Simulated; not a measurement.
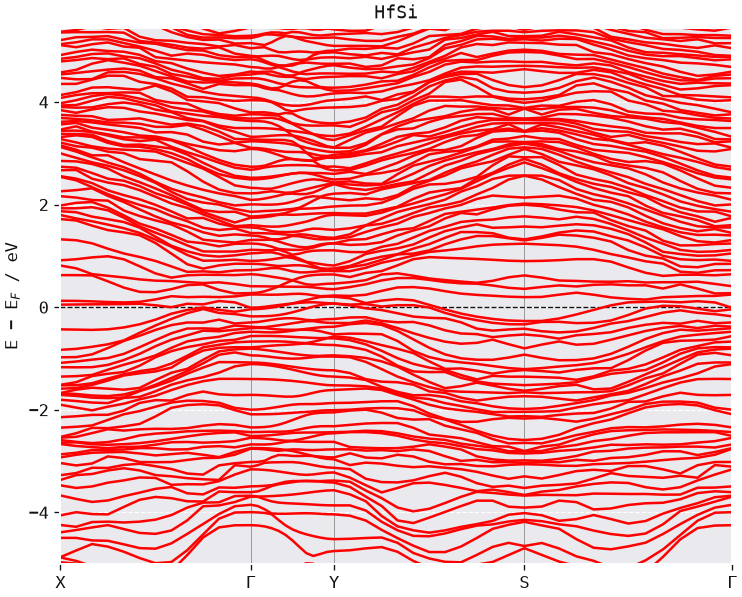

Band structure. Energies are counted from the Fermi level.

This input was run:

```
crystal:
  lattice:
    - [3.7535852388, 0.0, 0.0]
    - [0.0, 8.5786277287, 0.0]
    - [0.0, 0.0, 27.8310177096]
  atoms:
    - { symbol: Hf, position: [0.25, 0.5661269592, 0.2780248681] }
    - { symbol: Si, position: [0.75, 0.3240227637, 0.268618036] }
    - { symbol: Si, position: [0.75, 0.7494278228, 0.3114365187] }
    - { symbol: Si, position: [0.25, 0.2823687482, 0.322898173] }
    - { symbol: Hf, position: [0.75, 0.0618419504, 0.3292975514] }
    - { symbol: Hf, position: [0.75, 0.4698355294, 0.36518689] }
    - { symbol: Hf, position: [0.25, 0.7899487638, 0.379251776] }
    - { symbol: Hf, position: [0.25, 0.1951523223, 0.41735936] }
    - { symbol: Si, position: [0.75, 0.9710766587, 0.4206390635] }
    - { symbol: Si, position: [0.25, 0.5275485475, 0.4326945725] }
    - { symbol: Si, position: [0.75, 0.3690437724, 0.4617351643] }
    - { symbol: Si, position: [0.25, 0.9223473504, 0.4742872014] }
    - { symbol: Hf, position: [0.75, 0.6991750468, 0.4773298754] }
    - { symbol: Hf, position: [0.75, 0.1057104217, 0.5137183703] }
    - { symbol: Hf, position: [0.25, 0.4228666954, 0.5297874624] }
    - { symbol: Hf, position: [0.25, 0.8285898105, 0.5668651955] }
    - { symbol: Si, position: [0.75, 0.6050760845, 0.5706149815] }
    - { symbol: Si, position: [0.25, 0.1576709052, 0.5802053011] }
    - { symbol: Si, position: [0.75, 0.0029429223, 0.6102145663] }
    - { symbol: Si, position: [0.25, 0.5543304772, 0.6277643748] }
    - { symbol: Hf, position: [0.75, 0.3252998915, 0.6240238647] }
    - { symbol: Hf, position: [0.75, 0.749869868, 0.6662162127] }
    - { symbol: Hf, position: [0.25, 0.0586621556, 0.6755248972] }
    - { symbol: Si, position: [0.25, 0.8237696497, 0.7313125001] }
basis:
  ecutwfc: 420
kpoints:
  mp_grid: { grid: [9, 4, 1] }
  band_path:
    path: [[0.5, 0, 0], [0, 0, 0], [0, 0.5, 0], [0.5, 0.5, 0], [0, 0, 0]]
    npoints: 12
hamiltonian:
  xc: pbe
  dispersion: d3bj
scf:
  occupations: { method: gaussian, width: 0.1 }
  n_extra_bands: 54
output:
  forces: true
  eigenvalues: true
  populations: true
  fatbands: true
  write_density: true
  write_potential: true
  elf: true
  volumetric_format: npy
efield:
  axis: 3
  dipole_correction: true
  ramp_width: 0.04
```

Run as:
```bash
dft run input.yaml --threads 4 --pin off --max-ram 9216MiB --backend cpu --events-out ev --progress --plain --runs-dir out
```

### Does this material conduct, going by its bands?

A metal: bands cross the Fermi level along this path.

### Which levels at Y lie nearest to the Fermi level?

At Y the nearest levels lie 0.23 eV below and 0.07 eV above the Fermi level.

### By band count a gap could open at this filling. What closes it?

The last band that the electron count would fill rises to 0.10 eV above the Fermi level between Γ and Y, leaving holes there, and the next band dips to 0.27 eV below it at S, holding electrons: an overlap of 0.37 eV.

Spin-orbit coupling is left out, which matters for Hf.

The PBE+D3(BJ) single point behind this (24 atoms in its input) took 9.8 min of wall time on 4 threads of Intel Xeon at 2.6 GHz (Ice Lake), with a peak memory of 7 GiB. The host was shared, and the program was a development build.
